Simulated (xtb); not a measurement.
# C2H7Ge2N (SMILES N#[C][GeH2][CH2][GeH3]): GFN0-xTB

Aim: the vertical singlet–triplet gap of C2H7Ge2N at GFN0-xTB, from 2 runs. 

The calculation is run with xtb 6.7.1.

## Step 1: The system as given

The species is C2H7Ge2N (12 atoms), meant as a singlet with charge 0. As SMILES, `N#[C][GeH2][CH2][GeH3]`. The shape comes from GFN2-xTB, which is rough for such elements, and wasn't checked as a minimum. This is one conformer, not always the lowest.

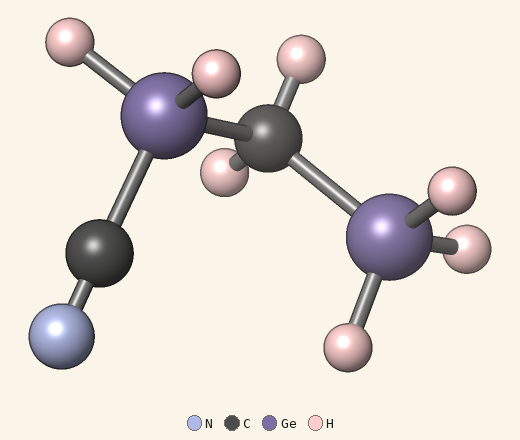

Viewed from a chosen angle; nitrogen light blue, carbon dark grey, germanium purple, hydrogen pink.

## Step 2: Energy and forces at GFN0-xTB

xtb.inp reads:

```
$chrg 0
$spin 0
$end
```

struc.tmol reads:

```
$coord
      2.924615739516     -0.584567879392      5.428559546429  n
      1.941088880693      0.593166133259      3.903229310415  c
      0.259043657164      2.508384663306      1.338020582541  ge
     -1.888006473852      0.235195313471     -0.669019739901  c
      0.085075470131     -2.402541103065     -2.407586671818  ge
     -1.223900021875      4.507374752457      2.719958400219  h
      2.324759975776      3.747119035259     -0.160229878107  h
     -2.934971438679      1.347129062462     -2.053225228928  h
     -3.274781990409     -0.650916163627      0.573739748698  h
      1.963671107882     -1.239093419917     -4.165636680080  h
      1.469016397500     -4.026817398965     -0.568958741602  h
     -1.645573509324     -4.034432995247     -3.938831750602  h
$end
```

Run with:

```sh
$ xtb struc.tmol --grad --gfn 0 --input xtb.inp --json --parallel 1 > run.log
```

What it wrote:

```text
* xtb version 6.7.1
[...]
          :  # basis functions                  46          :
[...]
          :  # electrons                        28          :
[...]
 Zeroth order Hamiltonian       ...        0 min,  0.001 sec ( 12.353%)
[...]
         ::                     SUMMARY                     ::
         :::::::::::::::::::::::::::::::::::::::::::::::::::::
         :: total energy             -15.210958641846 Eh    ::
         :: gradient norm              0.033470042435 Eh/a0 ::
         :: HOMO-LUMO gap              4.946095943486 eV    ::
         ::.................................................::
         :: H0 energy                -15.177481543783 Eh    ::
         :: repulsion energy           0.207576649644 Eh    ::
         :: electrostat energy        -0.227152419607 Eh    ::
         :: -> Gsolv                   0.000000000000 Eh    ::
         ::    -> Gsasa                0.000000000000 Eh    ::
         ::    -> Gshift               0.000000000000 Eh    ::
         :: dispersion energy         -0.003330756475 Eh    ::
         :: short-range corr.         -0.010570571626 Eh    ::
         :: add. restraining           0.000000000000 Eh    ::
         :: total charge              -0.000000000000 e     ::
         :::::::::::::::::::::::::::::::::::::::::::::::::::::
[...]
        14        2.0000           -0.4495339             -12.2324 (HOMO)
        15                         -0.2677683              -7.2863 (LUMO)
[...]
     #   Z          covCN         q      C6AA      α(0)
     1   7 n        0.912    -0.614    36.388     8.731
     2   6 c        1.805     0.146    28.121     8.559
     3  32 ge       3.749     0.643   173.586    23.495
     4   6 c        3.623    -0.738    45.628     9.838
     5  32 ge       3.795     0.652   173.324    23.474
     6   1 h        0.936    -0.092     5.275     3.591
     7   1 h        0.938    -0.101     5.588     3.696
     8   1 h        0.925     0.192     1.138     1.668
     9   1 h        0.925     0.207     1.062     1.612
    10   1 h        0.939    -0.109     5.885     3.793
    11   1 h        0.940    -0.082     4.968     3.485
    12   1 h        0.939    -0.105     5.744     3.747
[...]
     #   Z sym  total        # sym  WBO       # sym  WBO       # sym  WBO
 ---------------------------------------------------------------------------
     1   7 n    2.926 --     2 c    2.797
     2   6 c    3.759 --     1 n    2.797     3 ge   0.876
     3  32 ge   3.853 --     4 c    0.961     6 h    0.881     7 h    0.880
                             2 c    0.876
     4   6 c    3.948 --     5 ge   0.978     3 ge   0.961     8 h    0.910
                             9 h    0.909
     5  32 ge   3.842 --     4 c    0.978    12 h    0.902    11 h    0.901
                            10 h    0.901
     6   1 h    0.973 --     3 ge   0.881
     7   1 h    0.973 --     3 ge   0.880
     8   1 h    0.979 --     4 c    0.910
     9   1 h    0.979 --     4 c    0.909
    10   1 h    0.968 --     5 ge   0.901
[...]
          | TOTAL ENERGY              -15.210958641846 Eh   |
          | GRADIENT NORM               0.033470042435 Eh/α |
          | HOMO-LUMO GAP               4.946095943486 eV   |
           -------------------------------------------------
[...]
```

Standard error:

```text
normal termination of xtb
```

Wall time 0.051 s (1 thread of Intel Xeon Platinum 8488C (Sapphire Rapids), shared host).

## Step 3: The triplet at the same level

mol.xyz reads:

```xyz
12

N      1.547640    -0.309340     2.872670
C      1.027180     0.313890     2.065500
Ge     0.137080     1.327380     0.708050
C     -0.999090     0.124460    -0.354030
Ge     0.045020    -1.271370    -1.274040
H     -0.647660     2.385200     1.439340
H      1.230210     1.982890    -0.084790
H     -1.553120     0.712870    -1.086520
H     -1.732940    -0.344450     0.303610
H      1.039130    -0.655700    -2.204360
H      0.777370    -2.130900    -0.301080
H     -0.870800    -2.134930    -2.084340
```

Run with:

```sh
$ xtb mol.xyz -c 0 -u 2 --grad --gfn0 > xtb.out 2> xtb.err
```

What it wrote (excerpt; [...] marks lines left out):

```text
* xtb version 6.7.1
[...]
[WARNING] Please study the warnings concerning your input carefully
-1- prog_main_parseArguments: The use of '--gfn0' is discouraged, please use '--gfn 0' next time
########################################################################
[...]
          :  # basis functions                  46          :
[...]
          :  # electrons                        28          :
[...]
 Zeroth order Hamiltonian       ...        0 min,  0.001 sec ( 10.235%)
[...]
         ::                     SUMMARY                     ::
         :::::::::::::::::::::::::::::::::::::::::::::::::::::
         :: total energy             -15.029754978677 Eh    ::
         :: gradient norm              0.277258314645 Eh/a0 ::
         :: HOMO-LUMO gap              0.055751163868 eV    ::
         ::.................................................::
         :: H0 energy                -14.996277880620 Eh    ::
         :: repulsion energy           0.207576649650 Eh    ::
         :: electrostat energy        -0.227152419607 Eh    ::
         :: -> Gsolv                   0.000000000000 Eh    ::
         ::    -> Gsasa                0.000000000000 Eh    ::
         ::    -> Gshift               0.000000000000 Eh    ::
         :: dispersion energy         -0.003330756475 Eh    ::
         :: short-range corr.         -0.010570571626 Eh    ::
         :: add. restraining           0.000000000000 Eh    ::
         :: total charge              -0.000000000000 e     ::
         :::::::::::::::::::::::::::::::::::::::::::::::::::::
[...]
        15        0.7462           -0.2677683              -7.2863 (HOMO)
        16        0.2538           -0.2657194              -7.2306 (LUMO)
[...]
          | TOTAL ENERGY              -15.029754978677 Eh   |
          | GRADIENT NORM               0.277258314645 Eh/α |
          | HOMO-LUMO GAP               0.055751163868 eV   |
           -------------------------------------------------
[...]
```

Standard error:

```text
normal termination of xtb
```

Wall time 0.051 s (1 thread of Intel Xeon Platinum 8488C (Sapphire Rapids), shared host).

## Step 4: What came out

At GFN0-xTB:

| quantity | value |
| --- | --- |
| singlet: total energy | -15.21096 Eh |
| singlet: dipole moment | 5.37 D |
| singlet: HOMO energy | -12.23 eV |
| singlet: LUMO energy | -7.29 eV |
| singlet: HOMO–LUMO gap | 4.95 eV |
| singlet: dispersion energy | -8.74 kJ/mol |
| singlet: largest force on an atom | 1.163 eV/Å |
| singlet: mean polarisability (D4 model) | 95.7 bohr³ |
| triplet: total energy | -15.02975 Eh |
| triplet: dipole moment | 17.64 D |
| triplet: HOMO energy (partly filled) | -7.29 eV |
| triplet: LUMO energy | -7.23 eV |
| triplet: dispersion energy | -8.74 kJ/mol |
| triplet: largest force on an atom | 10.168 eV/Å |
| triplet: mean polarisability (D4 model) | 95.7 bohr³ |
| vertical energy of the triplet above the singlet | 4.931 eV |

**Reading.** The method runs without spin polarisation, so open shells lack the exchange term that lowers high spin: such gaps come out too high and can have the wrong sign. The largest force (singlet) is 1.16 eV/Å: the shape isn't a stationary point for this species at this level. At this shape the triplet lies 4.93 eV (114 kcal/mol) above the singlet.
